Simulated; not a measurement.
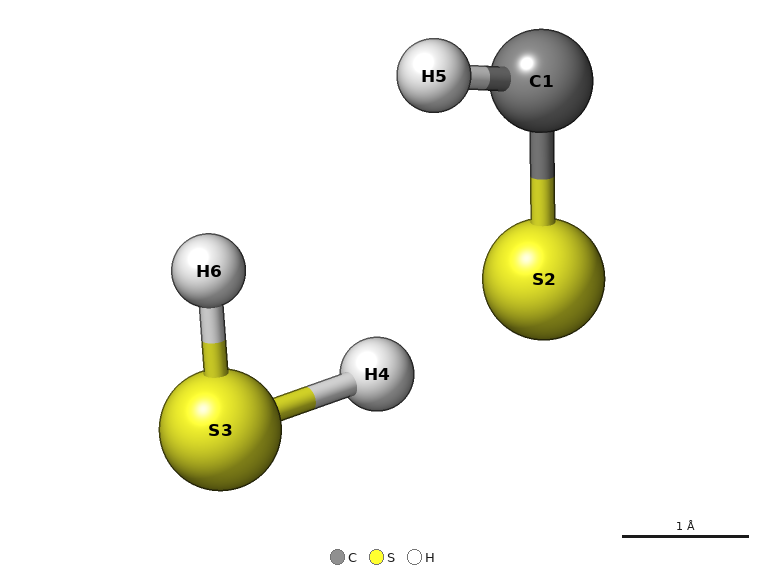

Numbered structure. The species has charge −1 and is a spin singlet. The computed structure is the end point of a PBE-D4/def2-SVPD optimisation. No frequency run is at hand to confirm it as a minimum.

What are the angles S2–C1–H5, H4–S3–H6?

| angle | degrees |
| --- | --- |
| S2–C1–H5 | 105.3 |
| H4–S3–H6 | 89.7 |

Timing: the run behind this (6 atoms in its input) took 41 s of wall time on 2 threads of Arm Neoverse V2. The host was shared, so the time is rough. The program was a development build.
